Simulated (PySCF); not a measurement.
# MnI₂: ligand-field states

Aim: compute the ligand-field states of MnI₂.

Programs: PySCF 2.14.0, with routines of our own; each step states its level. All values are computed. Atoms count from 0.

## 1. The system as given

3 atoms, charge 0, states of the metal's open shell are computed; geometry from: model start, shaken.

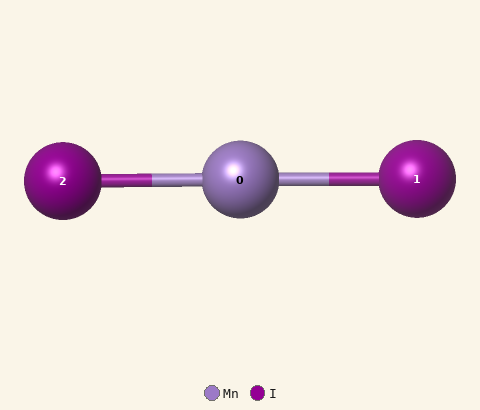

The starting geometry (manganese light purple, iodine purple); sticks join atoms by distance alone.

## 2. Optimising the geometry at PBE0-D3(BJ)/def2-TZVP

The job: settings as JSON, then the geometry in Å.

```
{"job": {"xc": "PBE0", "basis": "def2-TZVP", "d3": "d3bj", "grid": 1, "maxiter": 45, "kind": "geom"}, "charge": 0, "metal": "Mn", "open_shell": "d5"}
Mn     0.000020     0.004480    -0.004110
I     -0.013360    -0.006820     2.635130
I      0.000900     0.020100    -2.657380
```

Run with:

```
$ OMP_NUM_THREADS=1 python lf_run.py task.json out
```

One launch serves the whole session: the jobs run in the order shown.

Standard output:

```text
step   0  E = -1746.37829928  max force = 0.019401
step   1  E = -1746.38282126  max force = 0.000541
step   2  E = -1746.38282474  max force = 0.000138
optimisation converged
```

It took 49 s on 1 thread of Arm Neoverse V1, shared host; peak memory 0.51 GiB.

The steps of the relaxation:

| step | energy from step 0 (eV) | largest force component (eV/Å) |
| --- | --- | --- |
| 0 | 0.0000 | 0.9976 |
| 1 | -0.1230 | 0.0278 |
| 2 | -0.1231 | 0.0071 |

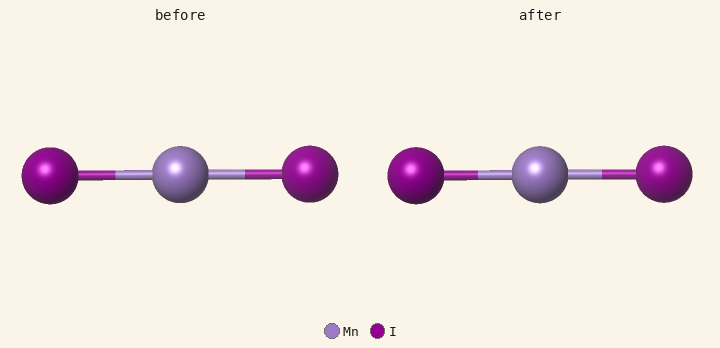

The geometry before (left) and after (right).

Close pairs (by a distance rule), those that changed most:

| bond | before (Å) | after (Å) | change (Å) |
| --- | --- | --- | --- |
| Mn0–I2 | 2.653 | 2.527 | -0.126 |
| Mn0–I1 | 2.639 | 2.527 | -0.112 |

The end geometry stands in the next job.

| at the end point | value |
| --- | --- |
| point group (found at 0.08 Å tolerance) | Dinfh |
| rotational constants (GHz, main isotopes) | 0.312, 0.312 |
| dipole moment (D) | 0.01 |
| ⟨S²⟩ | 8.772 |

## 3. Ligand-field states: state-averaged CASSCF

The job: settings as JSON, then the geometry in Å.

```
{"job": {"kind": "lf", "basis": {"metal": "x2c-TZVPall", "ligand": "x2c-SVPall"}, "nevpt": true}, "charge": 0, "metal": "Mn", "open_shell": "d5"}
Mn     0.000000     0.000000     0.000000
I      0.000000     0.000000     2.527135
I     -0.000000     0.000000    -2.526971
```

Level: state-averaged CASSCF of the metal d shell, SC-NEVPT2 on the averaged canonical orbitals, state-interaction spin-orbit coupling.

Standard output:

```text
basis functions 120, electrons 131, active (5e, 5o)
stage 1: DIIS on the effective Fock matrix, level shift 0.30
cycle   1  E = -15376.6134225355  dE = -1.538e+04  max|g| = 2.503e+00
cycle   2  E = -15379.9965038988  dE = -3.383e+00  max|g| = 1.504e+00
cycle   3  E = -15381.1695498721  dE = -1.173e+00  max|g| = 1.123e+00
cycle   4  E = -15381.4313847130  dE = -2.618e-01  max|g| = 1.255e-01
cycle   5  E = -15381.4355190896  dE = -4.134e-03  max|g| = 9.449e-02
cycle   6  E = -15381.4227570822  dE =  1.276e-02  max|g| = 1.156e-01
cycle   7  E = -15381.4456158718  dE = -2.286e-02  max|g| = 7.230e-02
cycle   8  E = -15381.4540181165  dE = -8.402e-03  max|g| = 3.987e-02
cycle   9  E = -15381.4499045591  dE =  4.114e-03  max|g| = 6.639e-02
cycle  10  E = -15381.3592651877  dE =  9.064e-02  max|g| = 2.155e-01
cycle  11  E = -15380.9344269339  dE =  4.248e-01  max|g| = 6.490e-01
cycle  12  E = -15380.3243686454  dE =  6.101e-01  max|g| = 8.432e-01
cycle  13  E = -15379.7857475712  dE =  5.386e-01  max|g| = 1.155e+00
cycle  14  E = -15379.4815599704  dE =  3.042e-01  max|g| = 1.286e+00
cycle  15  E = -15379.1808051050  dE =  3.008e-01  max|g| = 1.359e+00
stage 2: quasi-Newton rotations from the point of smallest gradient
cycle  17  E = -15381.4568040062  dE = -2.786e-03  max|g| = 3.899e-02
cycle  18  E = -15381.4577341745  dE = -9.302e-04  max|g| = 9.465e-03
cycle  19  E = -15381.4577794248  dE = -4.525e-05  max|g| = 1.834e-03
cycle  20  E = -15381.4577846139  dE = -5.189e-06  max|g| = 5.555e-04
cycle  21  E = -15381.4577850793  dE = -4.654e-07  max|g| = 1.385e-04
cycle  22  E = -15381.4577851285  dE = -4.923e-08  max|g| = 2.593e-05
cycle  23  E = -15381.4577851302  dE = -1.668e-09  max|g| = 7.823e-06
converged average energy = -15381.4577851302

 mult deg   label        CASSCF/cm-1   NEVPT2/cm-1
   6   1   6Sigmag+            0.0           0.0
   4   1   4Sigmag+        29079.2       26638.9
   4   2   4Pig            29257.2       26660.8
   4   2   4Deltag         29291.9       26708.6
   4   2   4Phig           29526.2       26757.6
   4   2   4Gammag         30071.5       27576.5
   4   2   4Pig            33360.0       28880.4
   4   1   4Sigmag-        34642.3       30312.5
   4   2   4Deltag         35874.5       31473.4
   4   1   4Sigmag+        37179.1       32770.3
   4   2   4Pig            37758.3       33285.1
   2   2   2Phig           42029.7       39144.8
   2   2   2Deltag         42151.2       39187.0
   2   2   2Pig            42193.5       39283.4
   2   2   2Gammag         41982.8       39313.0
   2   1   2Sigmag+        42196.6       39333.6
   2   2   2Hg             42209.7       39633.1
   2   2   2Ig             42315.1       39773.6
   2   2   2Deltag         47552.0       41312.3
   2   1   2Sigmag+        47858.5       42169.9
   2   2   2Pig            47780.1       42251.5
   2   1   2Sigmag-        48367.2       42591.4
   2   2   2Pig            48707.1       42650.6
   2   2   2Phig           48717.7       43157.4
   4   1   4Sigmag-        50015.3       43804.1
   4   2   4Deltag         49748.6       43981.5
   4   2   4Pig            50000.9       44229.9
   2   2   2Deltag         49658.9       44395.0
   4   2   4Phig           50723.2       44887.6
   2   2   2Gammag         50482.1       45161.9
   2   2   2Deltag         51082.6       45326.7
   2   2   2Phig           50815.3       45363.4
   2   2   2Pig            51438.8       45991.7
   2   1   2Sigmag-        51703.8       46577.5
   2   2   2Hg             51548.1       46738.2
   2   1   2Sigmag+        53607.9       47538.8
   2   2   2Pig            54095.1       48498.1
   2   2   2Gammag         54227.7       49155.7
   2   2   2Deltag         54716.5       49505.6
   2   2   2Phig           54768.8       49566.8
   2   2   2Pig            57779.6       51383.9
   2   1   2Sigmag-        57879.2       51556.3
   2   2   2Deltag         57987.2       51622.8
   2   2   2Phig           58920.9       52313.9
   2   1   2Sigmag+        62887.7       54019.8
   2   2   2Deltag         70347.6       61481.4
   2   2   2Pig            71149.2       62134.8
   2   1   2Sigmag+        72259.7       63620.9
   2   2   2Gammag         77780.3       68386.5
   2   2   2Pig            78017.4       68390.3
   2   2   2Deltag         78051.6       68495.2
   2   1   2Sigmag+        78108.0       68532.4
   2   2   2Phig           77919.3       68570.4
   2   2   2Pig            94223.5       80076.1
   2   1   2Sigmag-        95232.4       81850.0
   2   2   2Deltag        102704.7       88363.0
   2   1   2Sigmag+       104523.8       90346.3
   2   2   2Pig           104685.0       91467.1

spin-orbit levels / cm-1
      0.00  x2  6Sigmag+ 1.00
      1.23  x2  6Sigmag+ 1.00
      3.68  x2  6Sigmag+ 1.00
  26633.67  x2  4Sigmag+ 1.00
  26634.52  x2  4Pig 1.00
  26637.86  x2  4Sigmag+ 0.90 4Pig 0.09
  26649.05  x2  4Pig 0.90 4Sigmag+ 0.09
  26660.02  x2  4Deltag 0.98
  26664.54  x2  4Pig 0.99
  26682.65  x2  4Deltag 0.93 4Phig 0.07
  26688.40  x2  4Pig 1.00
  26713.25  x2  4Deltag 0.88 4Phig 0.11
  26742.80  x2  4Phig 1.00
  26751.03  x2  4Phig 0.97
  26758.25  x2  4Deltag 0.99
  26765.65  x2  4Phig 0.92 4Deltag 0.07
  26784.87  x2  4Phig 0.88 4Deltag 0.11
  27571.44  x2  4Gammag 1.00
  27577.92  x2  4Gammag 1.00
  27581.41  x2  4Gammag 1.00
  27582.88  x2  4Gammag 1.00
  28549.58  x2  4Pig 0.98
  28733.94  x2  4Pig 0.98
  28931.39  x2  4Pig 0.98
  29146.43  x2  4Pig 0.99
  30264.58  x2  4Sigmag- 0.97
  30268.36  x2  4Sigmag- 0.97
  31407.18  x2  4Deltag 1.00
  31470.22  x2  4Deltag 0.98
  31529.17  x2  4Deltag 0.98
```

Wall time 13 s (1 thread of Arm Neoverse V1, shared host); peak memory 0.4 GiB.

From this job:

| quantity | value |
| --- | --- |
| spin-orbit constant ζ | 296 cm⁻¹ |

Powder susceptibility:

| T (K) | χT (cm³ K/mol) | μ(eff) |
| --- | --- | --- |
| 2 | 4.189 | 5.79 |
| 5 | 4.343 | 5.89 |
| 10 | 4.374 | 5.92 |
| 20 | 4.383 | 5.92 |
| 30 | 4.385 | 5.92 |
| 50 | 4.386 | 5.92 |
| 75 | 4.386 | 5.92 |
| 100 | 4.386 | 5.92 |
| 150 | 4.386 | 5.92 |
| 200 | 4.386 | 5.92 |
| 250 | 4.386 | 5.92 |
| 300 | 4.386 | 5.92 |

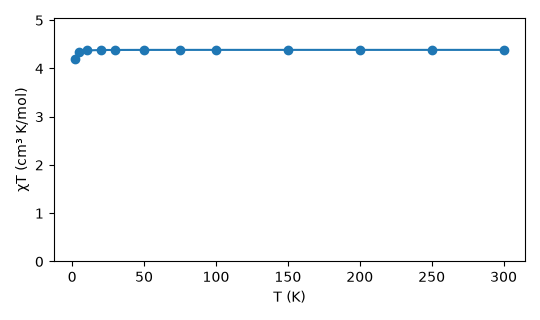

χT against temperature.

Orbitals, density, ELF and potential are computed afterwards from the orbital file.

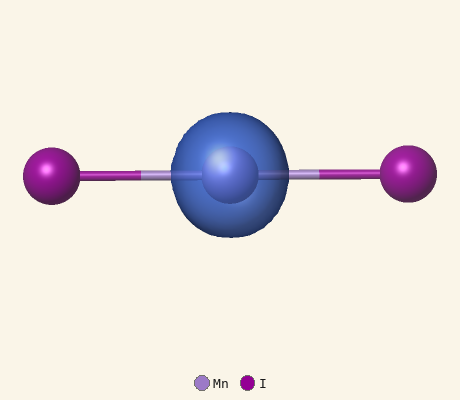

Spin density at ±0.3 e/Å³ (alpha excess blue, beta excess red).

In these pictures sticks join atoms by distance alone, so bonds to metals can be missing or extra.

(Continued in part 2 of 2.)
